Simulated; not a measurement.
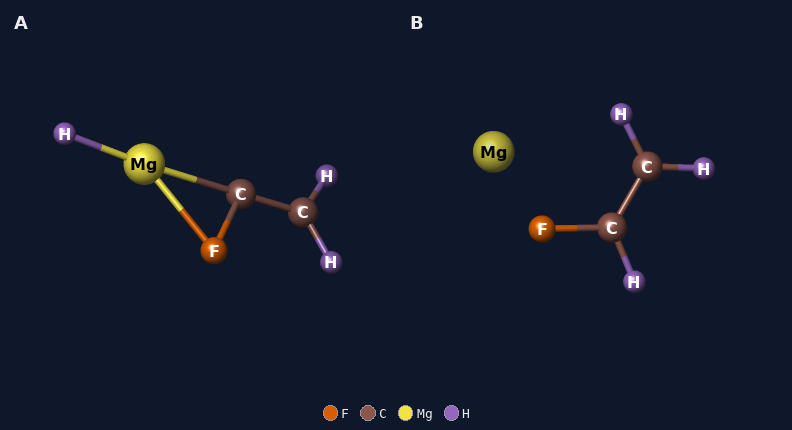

2 stationary structures of one formula. Geometries: PBE0-D4/def2-TZVP. Electronic energies: RHF-CCSD(T) (frozen core)/def2-TZVPP, without zero-point energy. No frequency run is at hand to confirm each as a minimum. Each is one conformer, not always the lowest.

Which structure is the most stable?

B is lowest (C1); A lies 10.0 kcal/mol above it (Cs).

Give E(B) − E(A) in kcal/mol at these levels too: ωB97M-V/def2-TZVPP; B3LYP-D4/def2-TZVPP; r2SCAN-D4/def2-TZVPP; PBE0-D4/def2-TZVPP; PBE-D4/def2-TZVPP; RHF-CCSD(T) (frozen core)/def2-TZVPP; PBE0-D4/def2-TZVP.

| level | E(B) − E(A) (kcal/mol) |
| --- | --- |
| ωB97M-V/def2-TZVPP | −10.0 |
| B3LYP-D4/def2-TZVPP | −10.9 |
| r2SCAN-D4/def2-TZVPP | −4.0 |
| PBE0-D4/def2-TZVPP | −12.2 |
| PBE-D4/def2-TZVPP | −10.6 |
| RHF-CCSD(T) (frozen core)/def2-TZVPP | −10.0 |
| PBE0-D4/def2-TZVP | −12.0 |

Timing: 14 timed runs behind this (inputs of 7 atoms) took 1.6 to 54 s of wall time each (median 3.3 s), on 2 threads of Arm Neoverse V2. The hosts were shared, and the program was a development build.
